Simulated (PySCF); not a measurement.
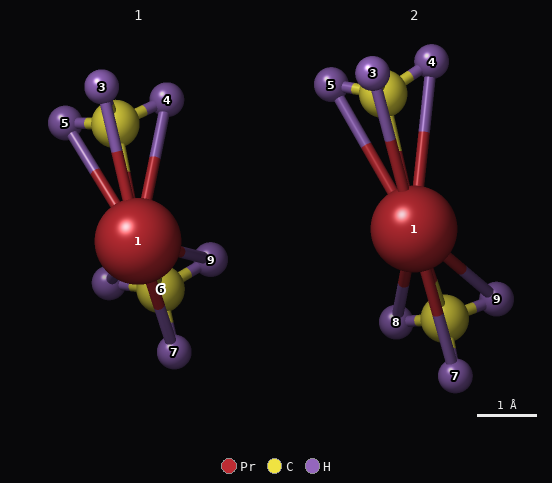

Two geometries of C2H6Pr (charge +2), drawn at one scale. One is the start of a relaxation, the other its converged end. A ball-and-stick model, seen from a free direction.

Method: RKS PBE0, Pr lcecp-2-SVP with ECP47, C def2-SVP, H def2-SVP; non-relativistic Hamiltonian with scalar-relativistic core potentials; density fitting in PySCF. Set-up: symmetry kept (C2v).

Which of the two is the end point?

Structure 1 is the relaxed one. The largest moves after the best rigid fit, 0.75 Å, are those of H atoms. By element the largest moves are H 0.75 Å, C 0.58 Å, Pr 0.52 Å. Some distances before and after: C–Pr 2.389 → 2.184 Å, H–Pr 2.938 → 2.736 Å, H–Pr 2.938 → 2.791 Å, C–H 1.090 → 1.116 Å. Among the angles between lasting bonds that change: C–Pr–C 131.8° → 94.2°. After 14 geometry steps the energy has fallen by 92.1 kJ/mol. Largest force component: 2.4 eV/Å at the start, 0.0022 eV/Å at the end.

Cost: the PySCF run behind this (9 atoms in its input) took 58 s of wall time on 2 threads of Intel Xeon Platinum 8488C (Sapphire Rapids). The host was shared with other jobs.
